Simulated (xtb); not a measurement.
# CH10PSi3 (SMILES [SiH3]C[Si]([SiH3])P) at GFN2-xTB

We compute a structure relaxation of CH10PSi3. 

The results are computed with xtb 6.7.1.

2 further runs of the same task are left out: 2 set aside as unsound or not needed.

**1. The system as given**

CH10PSi3 has 15 atoms, charge 0, and is taken as a doublet. SMILES: `[SiH3]C[Si]([SiH3])P`. The coordinates come from a GFN2-xTB relaxation. This is one conformer, not always the lowest. The run starts from this shape.

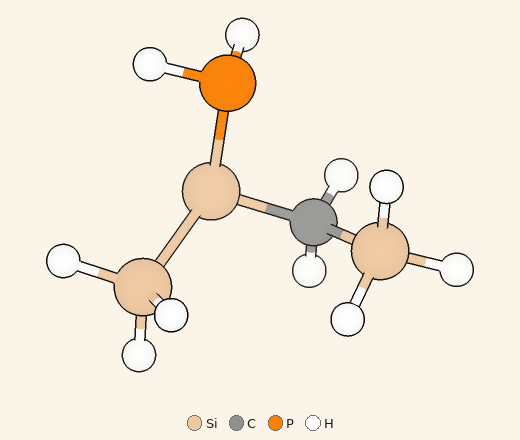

Viewed from a chosen angle; silicon light orange, carbon grey, phosphorus orange, hydrogen white.

**2. A geometry optimisation at GFN2-xTB**

Input file geom.xyz:

```xyz
15

Si    -1.954010     0.807590     0.556500
C     -0.161680     1.439110     0.397610
Si     1.093990     0.181560    -0.333170
Si     1.285490    -1.769070     0.919400
P      0.383440    -0.196980    -2.444630
H     -2.795670     1.891800     1.070410
H     -1.971390    -0.314050     1.500350
H     -2.443130     0.380530    -0.753660
H     -0.173340     2.338140    -0.221350
H      0.189860     1.752210     1.381290
H      2.352640    -2.606100     0.360600
H      0.122010    -2.651300     1.073070
H      1.692760    -1.391570     2.275920
H      1.534440    -0.863760    -2.823270
H      0.844600     1.001880    -2.959080
```

On the command line:

```sh
xtb geom.xyz -c 0 --uhf 1 -o vtight -P 1 | tee geom.out
```

What it wrote:

```text
* xtb version 6.7.1
[...]
          :  # basis functions                  54          :
[...]
          :  # electrons                        31          :
[...]
          :  Hamiltonian                  GFN2-xTB          :
[...]
          :  net charge                          0          :
          :  unpaired electrons                  1          :
[...]
   *** convergence criteria satisfied after 15 iterations ***
[...]
   *** GEOMETRY OPTIMIZATION CONVERGED AFTER 15 ITERATIONS ***
[...]
   *** convergence criteria satisfied after 3 iterations ***
[...]
         ::                     SUMMARY                     ::
         :::::::::::::::::::::::::::::::::::::::::::::::::::::
         :: total energy             -14.879158474701 Eh    ::
         :: gradient norm              0.000069851423 Eh/a0 ::
         :: HOMO-LUMO gap              2.444669761153 eV    ::
         ::.................................................::
         :: SCC energy               -15.021450926123 Eh    ::
         :: -> isotropic ES            0.031510933968 Eh    ::
         :: -> anisotropic ES         -0.002965787223 Eh    ::
         :: -> anisotropic XC          0.007270037938 Eh    ::
         :: -> dispersion             -0.013861403849 Eh    ::
         :: repulsion energy           0.142292451422 Eh    ::
         :: add. restraining           0.000000000000 Eh    ::
         :: total charge              -0.000000000000 e     ::
         :::::::::::::::::::::::::::::::::::::::::::::::::::::
[...]
        16        1.0000           -0.3026685              -8.2360 (HOMO)
        17                         -0.2128286              -5.7914 (LUMO)
[...]
     #   Z          covCN         q      C6AA      α(0)
     1  14 Si       3.666     0.452    98.574    19.028
     2   6 C        3.594    -0.248    26.274     7.423
     3  14 Si       2.774     0.363   180.656    29.513
     4  14 Si       3.690     0.362   100.696    19.222
     5  15 P        2.881    -0.350   176.936    23.902
     6   1 H        0.918    -0.099     5.516     3.673
     7   1 H        0.918    -0.114     6.074     3.855
     8   1 H        0.919    -0.100     5.572     3.692
     9   1 H        0.924     0.026     2.645     2.543
    10   1 H        0.925     0.013     2.848     2.639
    11   1 H        0.917    -0.115     6.106     3.865
    12   1 H        0.917    -0.093     5.340     3.614
    13   1 H        0.918    -0.124     6.498     3.987
    14   1 H        0.977     0.006     2.940     2.679
[...]
molecular dipole:
                 x           y           z       tot (Debye)
 q only:        0.315       0.237       0.989
   full:        0.211       0.342       0.486       1.603
molecular quadrupole (traceless):
[...]
          | TOTAL ENERGY              -14.879158474701 Eh   |
          | GRADIENT NORM               0.000069851423 Eh/α |
          | HOMO-LUMO GAP               2.444669761153 eV   |
           -------------------------------------------------
[...]
```

Standard error:

```text
normal termination of xtb
```

Wall time 0.59 s (1 thread of Intel Xeon at 2.50GHz (Skylake/Cascade Lake), shared host).

Steps, from the record of the run:

```tsv
step	energy from the first frame kept (eV)
0	0.0000
1	0.0000
2	-0.0001
3	-0.0001
4	-0.0002
5	-0.0002
6	-0.0002
7	-0.0003
8	-0.0003
9	-0.0004
10	-0.0004
11	-0.0004
12	-0.0004
13	-0.0005
14	-0.0005
```

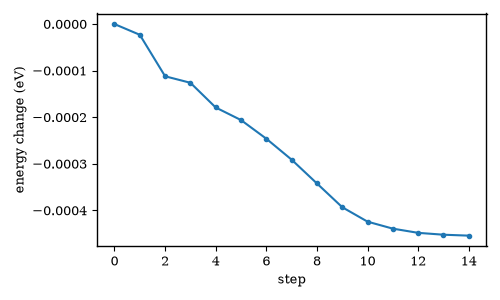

Energy along the run.

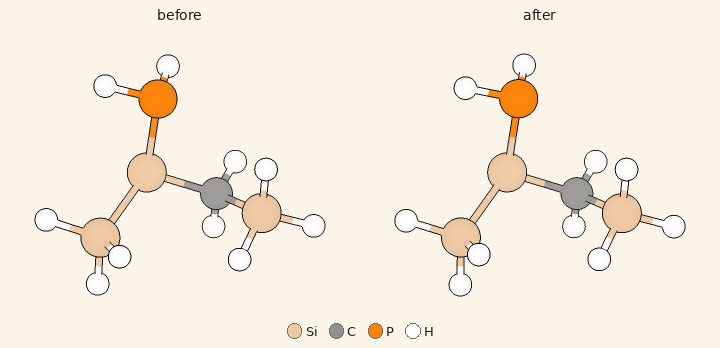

Before and after, at one scale.

After the run. Bond lengths: Si1–C2 1.906 Å, C2–Si3 1.922 Å, Si3–Si4 2.327 Å, Si3–P5 2.259 Å, Si1–H6 1.466 Å, Si1–H7 1.466 Å, Si1–H8 1.462 Å, C2–H9 1.092 Å, C2–H10 1.091 Å, Si4–H11 1.467 Å, Si4–H12 1.468 Å, Si4–H13 1.466 Å, P5–H14 1.383 Å, P5–H15 1.384 Å. Some angles: Si1–C2–Si3 115.2°, C2–Si3–Si4 113.4°, C2–Si3–P5 104.9°, Si4–Si3–P5 113.0°, Si1–C2–H9 108.2°, Si1–C2–H10 108.9°, Si3–C2–H9 109.3°, Si3–C2–H10 108.7°, C2–Si1–H6 109.1°, C2–Si1–H7 108.4°.

**3. Summary of results**

At GFN2-xTB:

| quantity | value |
| --- | --- |
| total energy at the end | -14.87916 Eh |
| dipole moment | 1.60 D |
| HOMO energy (partly filled) | -8.24 eV |
| LUMO energy | -5.79 eV |
| dispersion energy | -36.39 kJ/mol |
| mean polarisability (D4 model) | 132.2 bohr³ |

What this shows: At the final geometry: Bond lengths: Si1–C2 1.906 Å, C2–Si3 1.922 Å, Si3–Si4 2.327 Å, Si3–P5 2.259 Å, Si1–H6 1.466 Å, Si1–H7 1.466 Å, Si1–H8 1.462 Å, C2–H9 1.092 Å, C2–H10 1.091 Å, Si4–H11 1.467 Å, Si4–H12 1.468 Å, Si4–H13 1.466 Å, P5–H14 1.383 Å, P5–H15 1.384 Å. Some angles: Si1–C2–Si3 115.2°, C2–Si3–Si4 113.4°, C2–Si3–P5 104.9°, Si4–Si3–P5 113.0°, Si1–C2–H9 108.2°, Si1–C2–H10 108.9°, Si3–C2–H9 109.3°, Si3–C2–H10 108.7°, C2–Si1–H6 109.1°, C2–Si1–H7 108.4°. The optimisation took 15 steps and changed the energy by -0.000 eV.
